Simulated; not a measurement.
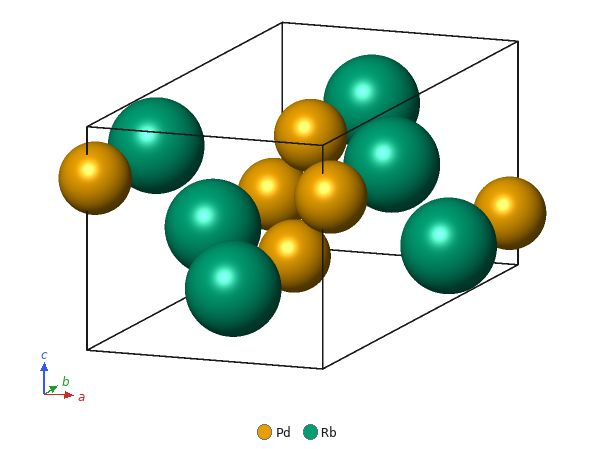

The crystal in a spheres-only representation, seen slightly off an axis. Thin lines show the drawn cell (a repeat of the simulation cell), with boundary atoms drawn in all their periodic places. Cell: a = 5.28 Å, b = 11.33 Å, c = 4.77 Å, α = 90.00°, β = 90.00°, γ = 90.05°.

The model was built from a structure type filled with these elements by a generator (whether the compound takes this form wasn't checked). Earlier steps of the study may have refined or changed the cell and positions. The program was used for an electronic-structure calculation on it.

**What is this?**

The material is RbPd. Within 0.01 Å the space group is Cmcm (No. 63), base-centred orthorhombic. It has 8 atoms to the cell (4 Rb, 4 Pd).

Method used: DFT PBE, scalar-relativistic, plane waves, PAW. It ran with a basis cut at 420 eV, k-points about 0.14 Å⁻¹ apart, Gaussian smearing of 0.1 eV, no spin polarisation.

**Predict the gap.**

A metal: bands cross the Fermi level.

**What net charge does each kind of atom have (Bader)?**

Rb +0.69 e; Pd -0.69 e.

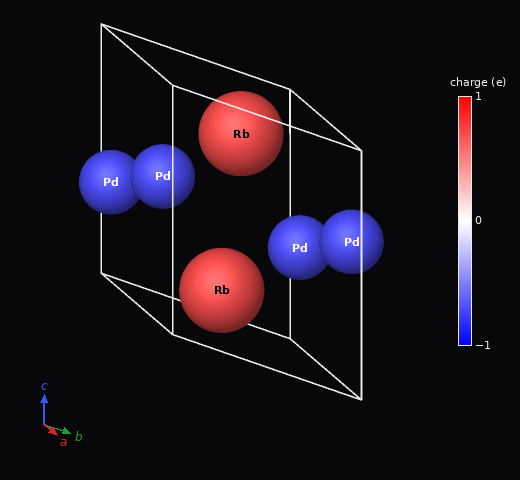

The atoms coloured by those charges. The run's cell of 4 atoms is drawn in a reduced setting, so axes and origin can differ from the first picture.

**Is this the optimised geometry for these settings?**

Yes. The largest force is 0.01 eV/Å. The pressure is 0.0 GPa, close to zero.

The PBE single point behind this (4 atoms in its input) took 3.4 min (wall time) on one thread of Arm Neoverse V1, with a peak memory of 1.5 GiB. Launch command: `dft run input.yaml --threads 1 --pin off --max-ram 2048MiB --backend cpu --events-out ev --progress --plain --runs-dir out`. The host was shared, and the program was a development build.
